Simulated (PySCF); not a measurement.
**Single-point calculation of SF$_{3}$ (charge +1)**

The run: single-point calculation of SF$_{3}$, charge +1, SMILES F[S+](F)F. Method and program: wB97M-V/def2-TZVPP, RKS (PySCF 2.14.0).

The geometry was optimised with PBE0-D4/def2-TZVP.

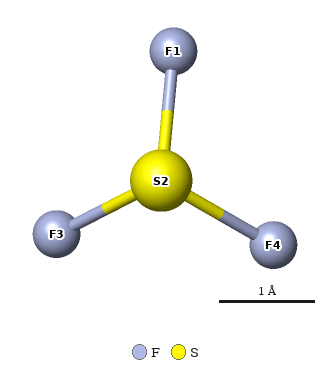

Figure 1. The input geometry (ball-and-stick view, seen on its broad side; atoms are numbered from 1 in the order of the input).

### Input (calc.py)
```python
from pyscf import gto, dft

mol = gto.M(
    atom='''
F      1.248126     0.340143     2.216069
S      0.834051    -0.115899    -0.555519
F     -1.035906    -2.247943    -0.411798
F     -0.934541     2.029670    -1.130816
''',
    verbose=3,
    spin=0,
    unit='bohr',
    charge=1,
    max_memory=1860,
    basis='def2-tzvpp',
)

calc0 = dft.RKS(mol)
calc0.xc = 'wb97m-v'
calc0.nlcgrids.level = 1
calc0.conv_tol = 1e-10
calc0.grids.level = 5
calc0.kernel()
if not calc0.converged:
    calc0 = calc0.newton().run(calc0.mo_coeff, calc0.mo_occ)

etot = calc0.e_tot
print('Final energy', etot)
```

Run on 1 thread of Arm Neoverse V2, 24 GiB of memory available, shared host.

Command:
```bash
OMP_NUM_THREADS=1 python calc.py
```

### The program's output
```
converged SCF energy = -697.407128888825
Final energy -697.4071288888255
```

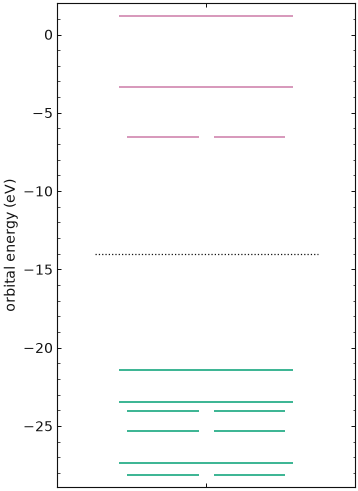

Figure 2. Orbital energies near the frontier; the dotted line parts filled from empty levels, and levels within 0.02 eV of each other stand side by side. Highest filled −21.45 eV, lowest empty −6.53 eV, 14.92 eV apart.

### Key numbers

```csv
quantity,value
outcome,converged
total energy,−697.407129 hartree
basis functions,135
HOMO,−21.45 eV
LUMO,−6.53 eV
wall time,83 s
peak memory,0.88 GiB
```

### Remarks

Further notes kept with the run: dipole of an ion depends on the origin.
